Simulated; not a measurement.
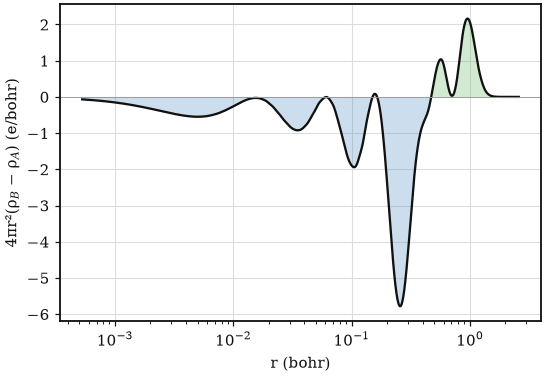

The americium ion Am⁷⁴⁺ was computed in two configurations: [Ar] 3d2 4s1 (3d3/2: 2); [Ar] 3d2 7s1 (3d3/2: 2). Method: Dirac Kohn-Sham, PBE, spin-unpolarised, spherical densities, point nucleus; computed with the in-house radial solver.

The plot shows the radial density of run B less that of run A; on the logarithmic r axis, areas aren't charges.

**Assign A and B and describe the change of the density.**

A is [Ar] 3d2 4s1 (3d3/2: 2); B is [Ar] 3d2 7s1 (3d3/2: 2). B holds 0.88 electrons more than A where the difference is positive (most at r = 0.95 bohr) and 0.88 electrons fewer where it is negative (most at r = 0.26 bohr), with no net change. The energy of B less that of A is 4195 eV.

Timing: of two timed runs behind this, the shorter needed 0.07 s of wall time and the longer 0.08 s, on one thread (processor not recorded).
